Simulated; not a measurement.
# BaVSiH, from a guessed structure to a relaxed one, part 2 of 2

Starting from a made-up structure for BaVSiH, the aim is the relaxed cell, its shortest contacts and, where a second run follows, its electronic structure.

DFT, PBE, plane-wave PAW, files of the set soft_1, scalar-relativistic, ferromagnetic start, cell and ions relaxed at zero pressure; PAW set soft_1 (the session's first sound run).

So far: Starting point; Relaxation of the guess. The relaxed cell has a = 4.351, c = 5.202 Å (conventional setting).

## 3. Bands of the relaxed cell

With the geometry fixed, one more self-consistent run, with a narrower smearing and the mesh shown in its input, gives the bands, and its pressure, and its forces where symmetry allows any, show how far the geometry depends on these settings.

This step: DFT, PBE, plane-wave PAW, files of the set soft_1, scalar-relativistic, ferromagnetic start, bands and density of states at the relaxed cell; PAW set soft_1.

The input, input.yaml:

```yaml
crystal:
  lattice:
    - [4.3511368219, 0.0, 0.0]
    - [-2.175568411, 3.7681950231, 0.0]
    - [0.0, 0.0, 5.2019298526]
  atoms:
    - { symbol: Ba, position: [0.0, 0.0, -0.0030614459] }
    - { symbol: V, position: [0.6666666667, 0.3333333333, 0.5230275493], spin: 1.3 }
    - { symbol: Si, position: [0.3333333333, 0.6666666667, 0.4815850436] }
    - { symbol: H, position: [0.6666666667, 0.3333333333, 0.862748853] }
magnetization:
  spin_polarized: true
kpoints:
  mp_grid: { grid: [8, 8, 6] }
  band_path:
    path:
      - [[0.0, 0.0, 0.0], [0.5, 0.0, 0.0], [0.33333333, 0.33333333, 0.0], [0.0, 0.0, 0.0], [0.0, 0.0, 0.5], [0.5, 0.0, 0.5], [0.33333333, 0.33333333, 0.5], [0.0, 0.0, 0.5]]
      - [[0.5, 0.0, 0.5], [0.5, 0.0, 0.0]]
      - [[0.33333333, 0.33333333, 0.0], [0.33333333, 0.33333333, 0.5]]
    npoints: 8
scf:
  occupations: { method: fermi_dirac, width: 0.03 }
  n_extra_bands: 9
hamiltonian:
  xc: pbe
  pseudopotentials: { kind: paw, paw: { folder: soft_1 } }
output:
  forces: true
  stress: true
  write_bands: true
  dos: { projected: true }
  write_density: true
  write_potential: true
  elf: true
  volumetric_format: npy
```

Command:

```console
> dft run input.yaml --threads 4 --pin off --max-ram 8192MiB --backend cpu --events-out ev --progress --plain --runs-dir out
```

Numbers of over 12 decimals in the logs are rounded to 6 here.

The program printed:

```text
[...]
Crystal: 4 atoms, lattice volume = 85.290 Å³
Basis set: ecut = 420 eV, 1691 PW (Γ), exchange–correlation on 60×60×72 points (8 copies of the dense FFT grid, shifted against one another)
Bands: 23, of which v1, the nominal top of the filled ones, is band 14 counted from 1 (13 counted from 0)
Symmetry: 6 space group operations
[...]
k-points: 50 of 384 (time reversal used)
[...]
Starting moments: Σ|m| = 1.3 μB on 1 of 4 sites
[...]
SCF iter   1: F=—  HF=-9515.822342 eV  |F-HF|=—  |Δ(HF+E_count)|=         —  Δρ=4.21e-2 (↑3.87e-2 ↓4.21e-2)  dr2=6.88e0  dr2_m=5.69e-2  M=1.925 μB ∫|m|=1.999 μB  β_m=0.30  ethr=3.10e-3  ⟨swp⟩=9.7  Hψ=14936  notcnv=0
[...]
SCF iter   2: F=—  HF=-9514.272672 eV  |F-HF|=—  |Δ(HF+E_count)|=    1.55e0  Δρ=2.77e-2 (↑1.59e-2 ↓2.77e-2)  dr2=1.51e0  dr2_m=1.44e-1  M=2.000 μB ∫|m|=2.192 μB  β_m=0.40  ethr=3.10e-3  ⟨swp⟩=3.0  Hψ=6121  notcnv=0  defer=286
[...]
spin=Collinear: Resta preconditioning applied to the charge; magnetization (m = ρ↑ − ρ↓) channel mixes plain (no charge-response kernel on spin).
SCF iter   3: F=—  HF=-9513.903910 eV  |F-HF|=—  |Δ(HF+E_count)|=   3.69e-1  Δρ=1.94e-2 (↑1.94e-2 ↓1.09e-2)  dr2=2.59e-1  dr2_m=1.33e-1  M=2.000 μB ∫|m|=2.402 μB  β_m=0.70  ethr=3.10e-3  ⟨swp⟩=2.2  Hψ=3840  notcnv=0  defer=284
[...]
SCF iter  13: F=-9514.274891 eV  HF=-9514.274891 eV  |F-HF|=5.15e-10  |Δ(HF+E_count)|=   2.04e-9  Δρ=5.01e-7 (↑5.01e-7 ↓3.14e-7)  dr2=7.25e-10  dr2_m=2.24e-11  M=2.000 μB ∫|m|=2.621 μB  ethr=4.31e-11  ⟨swp⟩=13.1  Hψ=15708  notcnv=0
SCF 1 converged in 13 iterations: F = -9514.274891 eV  dr2 = 7.25e-10
[...]
NSCF: frozen V_eff on 75 k-points
SCF converged after 13 iterations
Magnetization: 2.0000 μB (15.0000 up, 13.0000 down)
Absolute magnetization: 2.6223 μB (∫|ρ↑−ρ↓|, with the PAW one-centre terms)
[...]
Per-site moments (μB) at R_I (Å): [(0.010270, 1.075515), (1.313885, 0.728973), (-0.130958, 1.040062), (-0.00990627, 0.728973)]
Free energy (F): -9514.274891 eV
[...]
Internal energy: -9514.271576 eV  (E = F + TS)
E sigma→0 (E₀):  -9514.273234 eV
Entropy (-TS):   -0.003314 eV (-0.829 meV/atom)
Fermi energy:    8.266221 eV
[...]
--- Forces (eV/Å), atoms counted from 1 ---
  atom   1  Ba    -0.00000000    -0.00000000     0.00605238
  atom   2  V     -0.00000000    -0.00000000     0.00053435
  atom   3  Si    -0.00000000    -0.00000000    -0.00874918
  atom   4  H     -0.00000000    -0.00000000     0.00215693
  max |Σ_I F_I| component: 5.53e-6 eV/Å
--- Stress (GPa, compression-positive) ---
       -0.043865       0.000000      -0.000000
        0.000000      -0.043865      -0.000000
       -0.000000      -0.000000       0.146624
  P = ⅓ Tr σ = 0.0196 GPa (0.196 kbar)
--- Band table (eV; the first three rows and the last of 100) ---
  k-point 0 ↑: bands = [... 10 lower, 6.4448, 6.4448, 7.7008, 7.7355, 7.7355, 9.8980, 10.1625, 10.1625, ... 5 higher]
  k-point 1 ↑: bands = [... 10 lower, 6.4259, 6.4259, 7.4158, 7.7119, 7.7119, 10.0830, 10.2678, 10.2678, ... 5 higher]
  k-point 2 ↑: bands = [... 10 lower, 6.3937, 6.3937, 7.0234, 7.6467, 7.6467, 10.0704, 10.6379, 10.6379, ... 5 higher]
  k-point 49 ↓: bands = [... 10 lower, 6.2566, 7.0921, 7.3026, 8.9519, 9.2224, 9.3808, 9.8684, 10.5726, ... 5 higher]
```

Elapsed: 13 s, on 4 threads of Arm Neoverse V1, shared host; peak memory 0.56 GiB.

Numbers from this step:

* free energy: -9514.2749 eV
* energy at zero smearing: -9514.2732 eV
* smearing term TS: 0.003314 eV
* Fermi energy: 8.266 eV
* absolute magnetization: 2.622 μB
* site moments: 0.01027, 1.314, -0.1310, -0.009906 μB
* pressure: 0.01963 GPa

From bands.tsv, the bands that come nearest the Fermi level along the path, at its corners, in eV from the Fermi level:

| point | band_12_up | band_13_up | band_14_up | band_15_up | band_16_up | band_11_dn | band_12_dn | band_13_dn |
| --- | --- | --- | --- | --- | --- | --- | --- | --- |
| Γ | -0.57 | -0.53 | -0.53 | 1.63 | 1.90 | -1.19 | -0.49 | 1.39 |
| M | -1.03 | -0.66 | -0.32 | 0.33 | 1.04 | -1.32 | -0.38 | 0.75 |
| K | -1.93 | -0.59 | -0.43 | 0.39 | 0.55 | -1.54 | -1.47 | 0.65 |
| Γ | -0.57 | -0.53 | -0.53 | 1.63 | 1.90 | -1.19 | -0.49 | 1.39 |
| A | -1.37 | -0.66 | -0.66 | 1.66 | 2.94 | -1.25 | -1.01 | 0.95 |
| L | -1.08 | -0.49 | -0.39 | 0.02 | 0.38 | -1.31 | -0.69 | 0.64 |
| H | -1.26 | -0.67 | -0.47 | 0.03 | 0.31 | -1.13 | -1.01 | 0.68 |
| A | -1.37 | -0.66 | -0.66 | 1.66 | 2.94 | -1.25 | -1.01 | 0.95 |
| L | -1.08 | -0.49 | -0.39 | 0.02 | 0.38 | -1.31 | -0.69 | 0.64 |
| M | -1.03 | -0.66 | -0.32 | 0.33 | 1.04 | -1.32 | -0.38 | 0.75 |
| K | -1.93 | -0.59 | -0.43 | 0.39 | 0.55 | -1.54 | -1.47 | 0.65 |
| H | -1.26 | -0.67 | -0.47 | 0.03 | 0.31 | -1.13 | -1.01 | 0.68 |

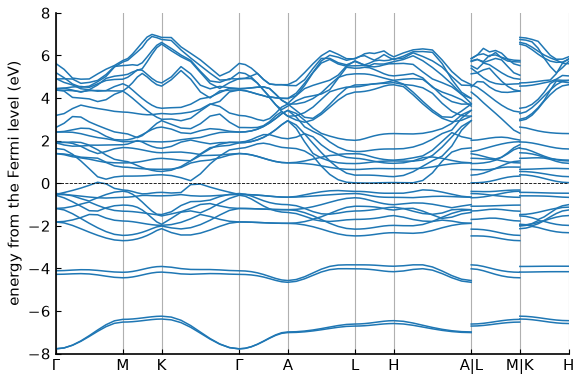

Bands along the path. 16 bands lie wholly below the window drawn.

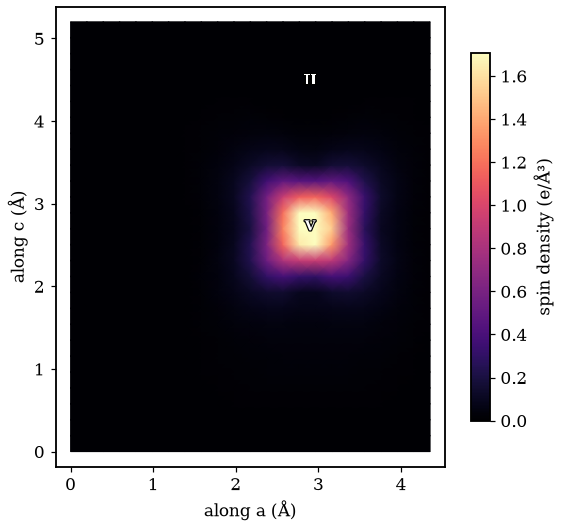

Spin density in the ac plane at fractional y = 0.333, with atoms of V and H within 0.2 Å of it.

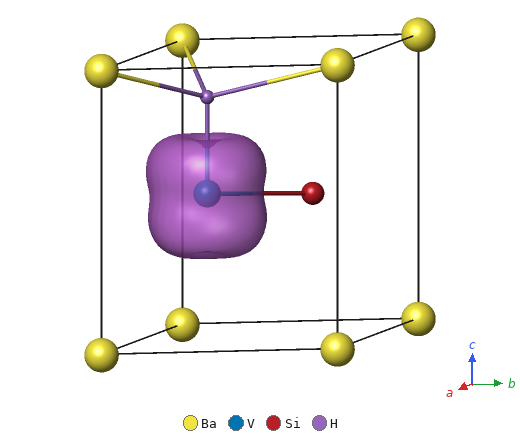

Surface of spin density = 0.058 e/Å³, which holds about 70 % of the integral of its size. Bonds to atoms that aren't drawn are left out.

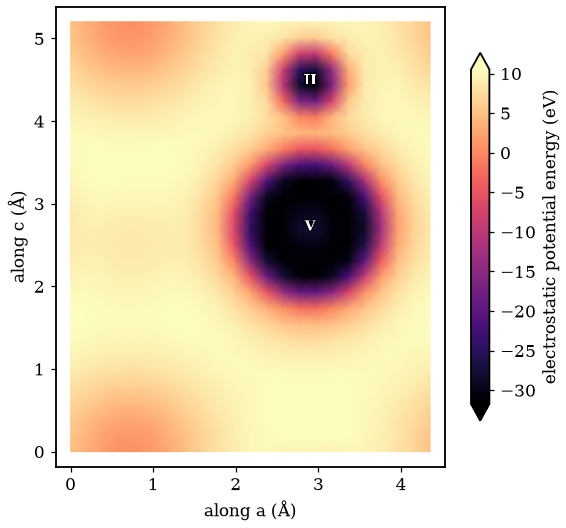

Electrostatic potential energy in the ac plane at fractional y = 0.333, with atoms of V and H within 0.2 Å of it. With pseudopotentials it is smooth inside the atoms' cores, unlike the true potential.

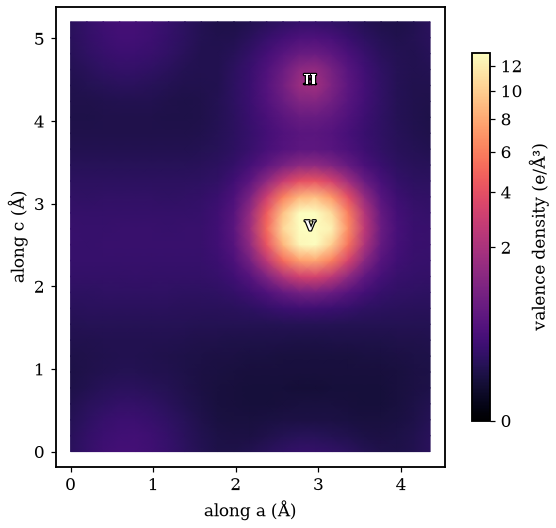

Valence density in the ac plane at fractional y = 0.333, with atoms of V and H within 0.2 Å of it. It is the smooth field of the valence electrons, not physical close to the nuclei. The colour scale is stretched toward low values.

## 4. Summary of results

- space group, relaxed: P3m1
- conventional cell: a = 4.351, b = 4.351, c = 5.202 Å; α = 90.0°, β = 90.0°, γ = 120.0°
- volume per atom: 21.32 Å³ (guess 19.31)
- total moment: 2.00 μB in the cell of 4 atoms

What this shows: BaVSiH relaxes to P3m1 with a = 4.351, b = 4.351 and c = 5.202 Å. The guessed volume was 9 % too small. The space group P3m1 was held in the relaxation, so the end point is a stationary structure within it and may be a saddle against distortions or other arrangements. The input starts from parallel moments, and no other start was typed. Bands cross the Fermi level, so it is a metal or semimetal at this level. On the 8×8×6 mesh with the narrower smearing (relaxed on 7×7×6) the largest force component is 0.009 eV/Å and the largest stress component is 0.147 GPa, against the relaxation's thresholds of 0.015 eV/Å and 0.05 GPa. The cutoff wasn't tested. Spin-orbit coupling is left out, which can matter for elements this heavy. No dispersion term is used, so weakly bound directions may come out too long. Nothing here tests whether the compound is stable against decomposition.

[Logs are printed without paths, hosts, clocks, repeated set-up lines and the standing remarks that a program may print on its own settings, such as how far it seeks lower states.]

[Hosts, paths, dates, database ids (printed as entryN), source tags and the programs' standing remarks are cut or masked in the printed files.]
